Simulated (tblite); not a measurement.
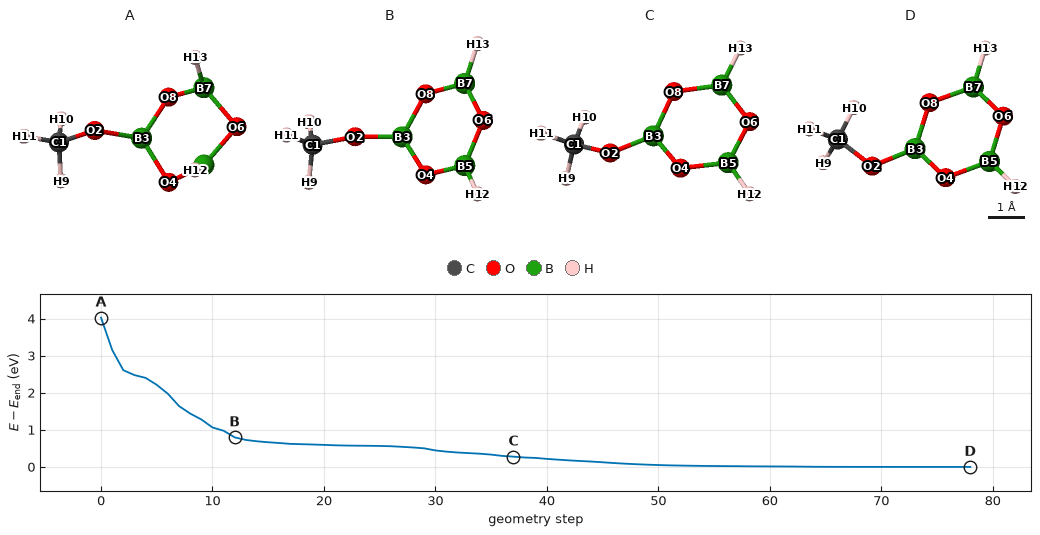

Frames of a relaxation of CH5B3O4, marked on the history of the run. A ball-and-stick model, seen at a tilt.

Theory: tblite, GFN2-xTB geometry optimisation, gas phase. 

> What happens along the run?

After 78 geometry steps the energy has fallen by 4.027 eV. H12 moves most after the best rigid fit: 1.26 Å. By element the largest moves are H 1.26 Å, O 1.11 Å, B 0.61 Å, C 0.26 Å. Among the contacts that change: O2–B3 1.471 → 1.340 Å, B7–O8 1.480 → 1.355 Å, O4–B5 1.472 → 1.353 Å, O6–B7 1.478 → 1.360 Å. Bond angles that change, for instance: B5–O6–B7 102.3° → 120.2°, B3–O8–B7 102.6° → 119.9°, C1–O2–B3 107.6° → 123.2°. Groups turn about O2–B3 by about 90°, C1–O2 by about 75°. From step 0 to 12: H atoms move most (0.94 Å), energy −3.230 eV. From step 12 to 37: O4 moves most (0.68 Å), energy −0.519 eV. From step 37 to 78: H atoms move most (0.46 Å), energy −0.278 eV.

Timing: the GFN2-xTB geometry optimisation behind this (13 atoms in its input) needed 0.41 s on one thread of Arm Neoverse V1, with a peak memory of 0.18 GiB. The host was shared with other jobs, which can slow a run.
